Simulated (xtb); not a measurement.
## CH4F2NSi (charge −1): geometry relaxation (part 2 of 3)

The same run, continued: CH4F2NSi, charge −1; GFN-FF, ALPB solvent aniline (xtb 6.7.1). The geometry comes from this level: PBE0-D4/def2-TZVP.

Geometry of the input (Å):
```
C  -0.7631  1.1609  -0.6673
Si 0.5131  -0.0626  -0.2223
N  0.0409  -1.0271  1.0797
F  0.8675  -0.8654  -1.5526
F  1.8911  0.6050  0.2090
H  -1.3410  1.6942  0.0797
H  -0.9756  1.4301  -1.6964
H  -0.8636  -1.4657  1.1129
H  0.7195  -1.5157  1.6402
```

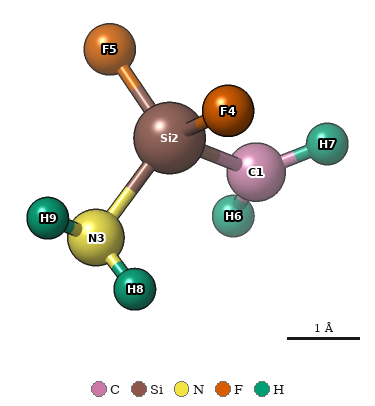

*The geometry at step 8 of the log (ball-and-stick view, seen at a tilt; atoms are numbered from 1 in the order of the input).*

What the program printed, continued
```
........................................................................
.............................. CYCLE   12 ..............................
........................................................................
     iter. time                 ...        0 min,  0.000 sec
 * total energy  :    -2.3333058 Eh     change       -0.4096274E-04 Eh
   gradient norm :     0.0035720 Eh/α   predicted    -0.3000379E-04 ( -26.75%)
   displ. norm   :     0.0296354 α      lambda       -0.3584108E-04
   maximum displ.:     0.0153520 α      in ANC's #1, #4, #5, ...

........................................................................
.............................. CYCLE   13 ..............................
........................................................................
     iter. time                 ...        0 min,  0.000 sec
 * total energy  :    -2.3333311 Eh     change       -0.2529781E-04 Eh
   gradient norm :     0.0024119 Eh/α   predicted    -0.1793638E-04 ( -29.10%)
   displ. norm   :     0.0230617 α      lambda       -0.2324367E-04
   maximum displ.:     0.0162558 α      in ANC's #4, #8, #2, ...

........................................................................
.............................. CYCLE   14 ..............................
........................................................................
     iter. time                 ...        0 min,  0.000 sec
 * total energy  :    -2.3333463 Eh     change       -0.1519757E-04 Eh
   gradient norm :     0.0018550 Eh/α   predicted    -0.1162888E-04 ( -23.48%)
   displ. norm   :     0.0223097 α      lambda       -0.8094429E-05
   maximum displ.:     0.0139839 α      in ANC's #4, #2, #6, ...

........................................................................
.............................. CYCLE   15 ..............................
........................................................................
     iter. time                 ...        0 min,  0.000 sec
 * total energy  :    -2.3333524 Eh     change       -0.6122634E-05 Eh
   gradient norm :     0.0013310 Eh/α   predicted    -0.4047564E-05 ( -33.89%)
   displ. norm   :     0.0053801 α      lambda       -0.1748847E-05
   maximum displ.:     0.0024876 α      in ANC's #5, #6, #1, ...

........................................................................
.............................. CYCLE   16 ..............................
........................................................................
     iter. time                 ...        0 min,  0.000 sec
 * total energy  :    -2.3333541 Eh     change       -0.1679880E-05 Eh
   gradient norm :     0.0006067 Eh/α   predicted    -0.8749567E-06 ( -47.92%)
   displ. norm   :     0.0030181 α      lambda       -0.5303903E-06
   maximum displ.:     0.0013334 α      in ANC's #2, #4, #12, ...

........................................................................
.............................. CYCLE   17 ..............................
........................................................................
     iter. time                 ...        0 min,  0.000 sec
 * total energy  :    -2.3333546 Eh     change       -0.5008362E-06 Eh
   gradient norm :     0.0002621 Eh/α   predicted    -0.2643290E-06 ( -47.22%)
   displ. norm   :     0.0027000 α      lambda       -0.1626308E-06
   maximum displ.:     0.0017676 α      in ANC's #2, #1, #9, ...

   *** GEOMETRY OPTIMIZATION CONVERGED AFTER 17 ITERATIONS ***

------------------------------------------------------------------------
 total energy gain   :        -0.0098579 Eh       -6.1859 kcal/mol
 total RMSD          :         0.3042073 a0        0.1610 Å
 total power (kW/mol):        -1.5224603 (step)-5328.1522 (real)
------------------------------------------------------------------------

 ANCopt (total)                0 d,  0 h,  0 min,  0.005 sec
 optimizer setup                ...        0 min,  0.000 sec (  1.226%)
 model hessian                  ...        0 min,  0.000 sec (  1.628%)
 ANC generation                 ...        0 min,  0.000 sec (  4.530%)
 coordinate transformation      ...        0 min,  0.000 sec (  1.016%)
 single point calculation       ...        0 min,  0.002 sec ( 48.839%)
 optimization log               ...        0 min,  0.001 sec ( 11.102%)
 hessian update                 ...        0 min,  0.000 sec (  1.028%)
 rational function              ...        0 min,  0.001 sec ( 23.307%)

================
 final structure:
================
9
 xtb: 6.7.1 (unknown-commit)
C           -0.05313223399038        1.31018968637219       -0.65160049756189
Si          -1.15968039738909       -0.02447143013794       -0.05166432371286
N           -0.16834163992486       -1.41521292751958        0.40289573803663
F           -1.94117183877856        0.52519272092073        1.23511721377923
F           -2.18115950794515       -0.40129718887685       -1.22873164768029
H            0.80594741171979        1.06229645975894       -1.23939792136665
H           -0.33540500031667        2.33262477826026       -0.51117543759022
H            0.33323253204853       -1.13900389685223        1.22836001225035
H           -0.82521885490422       -2.11427447517529        0.69602299241711

 Bond Distances (Angstroems)
 ---------------------------
C1-Si2=1.8346        C1-H6=1.0700         C1-H7=1.0699         Si2-C1=1.8346        Si2-N3=1.7674        Si2-F4=1.6027
Si2-F5=1.6034        N3-Si2=1.7674        N3-H8=1.0046         N3-H9=1.0030         F4-Si2=1.6027        F5-Si2=1.6034
H6-C1=1.0700         H7-C1=1.0699         H8-N3=1.0046         H9-N3=1.0030
 C  H  Rav=1.0700 sigma=0.0000  Rmin=1.0699  Rmax=1.0700     2
 N  H  Rav=1.0038 sigma=0.0008  Rmin=1.0030  Rmax=1.0046     2
 Si C  Rav=1.8346 sigma=0.0000  Rmin=1.8346  Rmax=1.8346     1
 Si N  Rav=1.7674 sigma=0.0000  Rmin=1.7674  Rmax=1.7674     1
 Si F  Rav=1.6031 sigma=0.0003  Rmin=1.6027  Rmax=1.6034     2

 selected bond angles (degree)
 --------------------
H6-C1-Si2=119.69               H7-C1-Si2=119.55               H7-C1-H6=120.35                N3-Si2-C1=108.56
F4-Si2-C1=107.89               F4-Si2-N3=109.69               F5-Si2-C1=108.37               F5-Si2-N3=111.18
F5-Si2-F4=111.06               H8-N3-Si2=105.96               H9-N3-Si2=104.85               H9-N3-H8=106.17

 selected dihedral angles (degree)
 ---------------------------------
N3-Si2-C1-H6= 37.99           N3-Si2-C1-H7=210.68           F4-Si2-C1-H6=156.80           F4-Si2-C1-H7=329.49
F5-Si2-C1-H6=277.13           F5-Si2-C1-H7= 89.82           H8-N3-Si2-C1= 69.45           H8-N3-Si2-F4=311.79
H8-N3-Si2-F5=188.56           H9-N3-Si2-C1=181.50           H9-N3-Si2-F4= 63.84           H9-N3-Si2-F5=300.62
           -------------------------------------------------
          |                Final Singlepoint                |
           -------------------------------------------------
         :::::::::::::::::::::::::::::::::::::::::::::::::::::
         ::                     SUMMARY                     ::
         :::::::::::::::::::::::::::::::::::::::::::::::::::::
         :: total energy              -2.333354626535 Eh    ::
         :: total w/o Gsolv           -2.238952534778 Eh    ::
         :: w/o Gsasa/hb/shift        -2.330344830368 Eh    ::
         :: gradient norm              0.000264475293 Eh/a0 ::
         ::.................................................::
         :: bond energy               -1.093049146349 Eh    ::
         :: angle energy               0.007830861994 Eh    ::
         :: torsion energy             0.000340592770 Eh    ::
         :: repulsion energy           0.065631913786 Eh    ::
         :: electrostat energy        -1.215695934174 Eh    ::
         :: dispersion energy         -0.003671273004 Eh    ::
         :: HB energy                 -0.000000000914 Eh    ::
         :: XB energy                  0.000000000000 Eh    ::
         :: bonded atm energy         -0.000339548889 Eh    ::
         :: external energy            0.000000000000 Eh    ::
         :: -> Gsolv                  -0.094402091757 Eh    ::
         ::    -> Gborn               -0.091392295589 Eh    ::
         ::    -> Gsasa               -0.002970753933 Eh    ::
         ::    -> Ghb                 -0.001936218275 Eh    ::
         ::    -> Gshift               0.001897176041 Eh    ::
         :: add. restraining           0.000000000000 Eh    ::
         :: total charge              -1.000000000000 e     ::
         :::::::::::::::::::::::::::::::::::::::::::::::::::::

           -------------------------------------------------
          |                Property Printout                |
           -------------------------------------------------

molecular dipole:
                 x           y           z       tot (Debye)
 q only:        2.795       0.203       0.216       7.145
           -------------------------------------------------
          |                Geometry Summary                 |
           -------------------------------------------------

      molecular mass/u    :       96.1315071
   center of mass at/Å    :       -1.1848936      -0.0236846      -0.0347178
  moments of inertia/u·Å² :        0.1333320E+03   0.1375090E+03   0.1390838E+03
rotational constants/cm⁻¹ :        0.1264335E+00   0.1225929E+00   0.1212048E+00

 * 8 selected distances

     #   Z          #   Z                                           value/Å
     1   6          2  14                                         1.8345826 (max)
     2  14          3   7                                         1.7673539
     2  14          4   9                                         1.6027061
     2  14          5   9                                         1.6034042
     1   6          6   1                                         1.0700350
     1   6          7   1                                         1.0699396
     3   7          8   1                                         1.0046191
     3   7          9   1                                         1.0030446 (min)

 * 5 distinct bonds (by element types)

   Z      Z             #   av. dist./Å        max./Å        min./Å
   1 H    6 C           2     1.0699873     1.0700350     1.0699396
   1 H    7 N           2     1.0038319     1.0046191     1.0030446
   6 C   14 Si          1     1.8345826     1.8345826     1.8345826
   7 N   14 Si          1     1.7673539     1.7673539     1.7673539
   9 F   14 Si          2     1.6030552     1.6034042     1.6027061

optimized geometry written to: xtbopt.xyz

           -------------------------------------------------
          | TOTAL ENERGY               -2.333354626535 Eh   |
          | GRADIENT NORM               0.000264475293 Eh/α |
           -------------------------------------------------
########################################################################
[WARNING] Runtime exception occurred
-1- gfnff_setup: Could not read topology file.
########################################################################

------------------------------------------------------------------------
------------------------------------------------------------------------
 total:
 *  cpu-time:     0 d,  0 h,  0 min,  0.008 sec
 * ratio c/w:     0.835 speedup
 SCF:
 *  cpu-time:     0 d,  0 h,  0 min,  0.001 sec
 * ratio c/w:     1.000 speedup
 ANC optimizer:
 *  cpu-time:     0 d,  0 h,  0 min,  0.005 sec
 * ratio c/w:     0.767 speedup
```

Standard error
```
normal termination of xtb
```

Trajectory as extended XYZ (Å, eV, eV/Å), 17 frames, from step=0 to step=16
```
9
Properties=species:S:1:pos:R:3 step=0 energy=-63.22557
C    -0.0630    1.3183   -0.6443
Si   -1.1662    0.0134   -0.0088
N    -0.3083   -1.3383    0.5253
F    -2.0964    0.6911    1.0937
F    -2.1875   -0.5249   -1.1032
H     0.8127    1.0962   -1.2443
H    -0.2539    2.3728   -0.4760
H     0.4881   -1.2533    1.1336
H    -0.7504   -2.2393    0.6038
9
Properties=species:S:1:pos:R:3 step=1 energy=-63.30566
C    -0.0627    1.3233   -0.6516
Si   -1.1737    0.0167   -0.0164
N    -0.2883   -1.3503    0.5121
F    -2.0920    0.6815    1.1094
F    -2.1934   -0.5008   -1.1299
H     0.8014    1.0925   -1.2486
H    -0.2530    2.3665   -0.4744
H     0.4818   -1.2538    1.1559
H    -0.7451   -2.2395    0.6233
9
Properties=species:S:1:pos:R:3 step=2 energy=-63.41307
C    -0.0642    1.3344   -0.6730
Si   -1.1920    0.0218   -0.0418
N    -0.2193   -1.3870    0.4533
F    -2.0646    0.6385    1.1652
F    -2.2073   -0.4266   -1.2112
H     0.7790    1.0751   -1.2622
H    -0.2632    2.3556   -0.4691
H     0.4470   -1.2475    1.2253
H    -0.7403   -2.2282    0.6933
9
Properties=species:S:1:pos:R:3 step=3 energy=-63.43160
C    -0.0664    1.3293   -0.6705
Si   -1.1955    0.0200   -0.0411
N    -0.2202   -1.3851    0.4565
F    -2.0654    0.6349    1.1662
F    -2.2030   -0.4239   -1.2172
H     0.7834    1.0641   -1.2566
H    -0.2668    2.3550   -0.4642
H     0.4494   -1.2416    1.2035
H    -0.7405   -2.2167    0.7034
9
Properties=species:S:1:pos:R:3 step=4 energy=-63.45227
C    -0.0714    1.3203   -0.6724
Si   -1.1990    0.0141   -0.0454
N    -0.2042   -1.3876    0.4430
F    -2.0463    0.6136    1.1837
F    -2.1961   -0.4057   -1.2375
H     0.7823    1.0431   -1.2592
H    -0.2763    2.3500   -0.4542
H     0.4264   -1.2222    1.2065
H    -0.7403   -2.1895    0.7155
9
Properties=species:S:1:pos:R:3 step=5 energy=-63.46685
C    -0.0742    1.3122   -0.6722
Si   -1.1961    0.0038   -0.0516
N    -0.1896   -1.3901    0.4242
F    -2.0191    0.5873    1.1987
F    -2.1866   -0.3930   -1.2528
H     0.7798    1.0329   -1.2620
H    -0.2867    2.3418   -0.4455
H     0.4019   -1.1980    1.2101
H    -0.7542   -2.1609    0.7309
9
Properties=species:S:1:pos:R:3 step=6 energy=-63.47867
C    -0.0737    1.3008   -0.6672
Si   -1.1872   -0.0119   -0.0537
N    -0.1788   -1.3886    0.4079
F    -1.9789    0.5573    1.2170
F    -2.1744   -0.3866   -1.2553
H     0.7766    1.0260   -1.2648
H    -0.3005    2.3288   -0.4480
H     0.3626   -1.1621    1.2274
H    -0.7707   -2.1278    0.7165
9
Properties=species:S:1:pos:R:3 step=7 energy=-63.48236
C    -0.0695    1.2989   -0.6589
Si   -1.1814   -0.0220   -0.0567
N    -0.1778   -1.3917    0.3996
F    -1.9633    0.5390    1.2208
F    -2.1673   -0.3876   -1.2595
H     0.7817    1.0335   -1.2530
H    -0.3109    2.3230   -0.4548
H     0.3637   -1.1456    1.2029
H    -0.8001   -2.1114    0.7395
9
Properties=species:S:1:pos:R:3 step=8 energy=-63.48715
C    -0.0657    1.3006   -0.6568
Si   -1.1808   -0.0214   -0.0528
N    -0.1810   -1.3915    0.4062
F    -1.9644    0.5432    1.2222
F    -2.1721   -0.3924   -1.2508
H     0.7837    1.0374   -1.2512
H    -0.3098    2.3242   -0.4673
H     0.3616   -1.1447    1.2126
H    -0.7964   -2.1193    0.7177
9
Properties=species:S:1:pos:R:3 step=9 energy=-63.48972
C    -0.0608    1.3031   -0.6544
Si   -1.1793   -0.0229   -0.0521
N    -0.1771   -1.3971    0.4054
F    -1.9590    0.5387    1.2296
F    -2.1774   -0.3923   -1.2487
H     0.7874    1.0427   -1.2493
H    -0.3133    2.3261   -0.4814
H     0.3548   -1.1399    1.2236
H    -0.8003   -2.1223    0.7071
9
Properties=species:S:1:pos:R:3 step=10 energy=-63.49137
C    -0.0560    1.3047   -0.6491
Si   -1.1764   -0.0240   -0.0505
N    -0.1768   -1.4020    0.4073
F    -1.9558    0.5359    1.2331
F    -2.1800   -0.3940   -1.2448
H     0.7943    1.0480   -1.2430
H    -0.3205    2.3291   -0.4969
H     0.3544   -1.1379    1.2216
H    -0.8081   -2.1237    0.7021
9
Properties=species:S:1:pos:R:3 step=11 energy=-63.49249
C    -0.0528    1.3054   -0.6448
Si   -1.1720   -0.0253   -0.0502
N    -0.1734   -1.4079    0.4057
F    -1.9487    0.5301    1.2377
F    -2.1806   -0.3935   -1.2422
H     0.8007    1.0518   -1.2378
H    -0.3302    2.3308   -0.5100
H     0.3491   -1.1353    1.2212
H    -0.8170   -2.1202    0.7002
9
Properties=species:S:1:pos:R:3 step=12 energy=-63.49317
C    -0.0526    1.3062   -0.6444
Si   -1.1677   -0.0254   -0.0509
N    -0.1704   -1.4118    0.4038
F    -1.9438    0.5266    1.2388
F    -2.1806   -0.3945   -1.2388
H     0.8043    1.0548   -1.2355
H    -0.3353    2.3309   -0.5145
H     0.3435   -1.1344    1.2216
H    -0.8224   -2.1163    0.6998
9
Properties=species:S:1:pos:R:3 step=13 energy=-63.49359
C    -0.0535    1.3073   -0.6468
Si   -1.1636   -0.0249   -0.0519
N    -0.1682   -1.4143    0.4025
F    -1.9407    0.5250    1.2377
F    -2.1807   -0.3972   -1.2343
H     0.8056    1.0579   -1.2356
H    -0.3366    2.3308   -0.5141
H     0.3378   -1.1351    1.2239
H    -0.8250   -2.1134    0.6985
9
Properties=species:S:1:pos:R:3 step=14 energy=-63.49376
C    -0.0539    1.3092   -0.6503
Si   -1.1602   -0.0243   -0.0522
N    -0.1677   -1.4156    0.4024
F    -1.9401    0.5254    1.2353
F    -2.1810   -0.4006   -1.2294
H     0.8057    1.0615   -1.2377
H    -0.3359    2.3317   -0.5121
H     0.3335   -1.1380    1.2274
H    -0.8253   -2.1132    0.6964
9
Properties=species:S:1:pos:R:3 step=15 energy=-63.49380
C    -0.0534    1.3098   -0.6510
Si   -1.1601   -0.0244   -0.0519
N    -0.1684   -1.4152    0.4028
F    -1.9410    0.5256    1.2350
F    -2.1811   -0.4011   -1.2291
H     0.8056    1.0621   -1.2387
H    -0.3353    2.3324   -0.5115
H     0.3338   -1.1389    1.2280
H    -0.8250   -2.1142    0.6963
9
Properties=species:S:1:pos:R:3 step=16 energy=-63.49381
C    -0.0531    1.3102   -0.6516
Si   -1.1597   -0.0245   -0.0517
N    -0.1683   -1.4152    0.4029
F    -1.9412    0.5252    1.2351
F    -2.1812   -0.4013   -1.2287
H     0.8060    1.0623   -1.2394
H    -0.3354    2.3326   -0.5112
H     0.3332   -1.1390    1.2284
H    -0.8252   -2.1143    0.6960
```

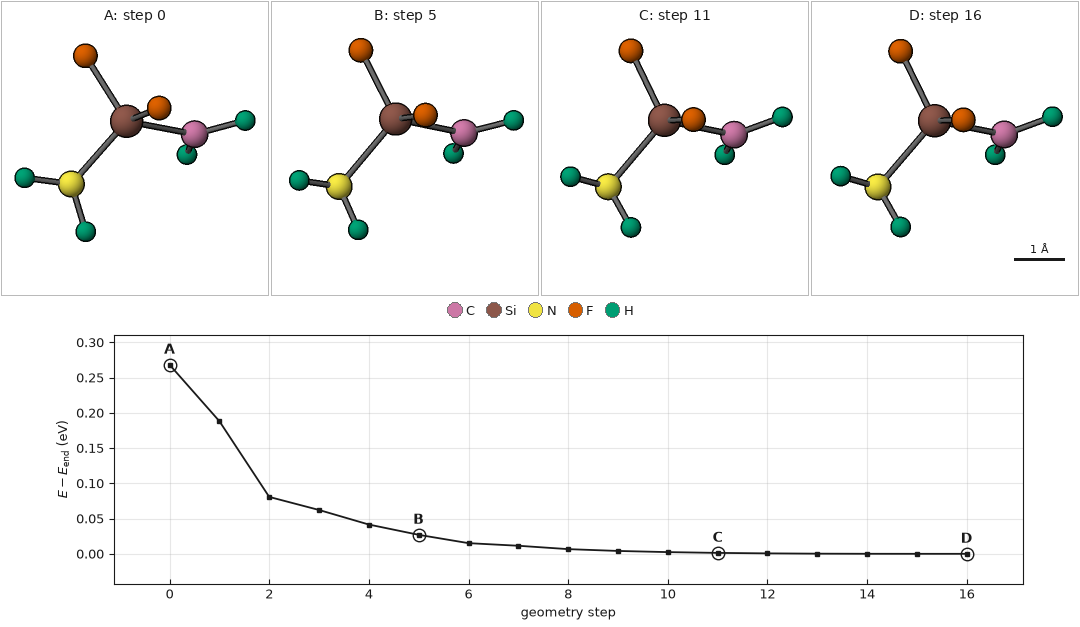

*Frames of the relaxation (ball-and-stick view, seen at a tilt) above the curves, on which the letters mark them (steps are counted from 0).*
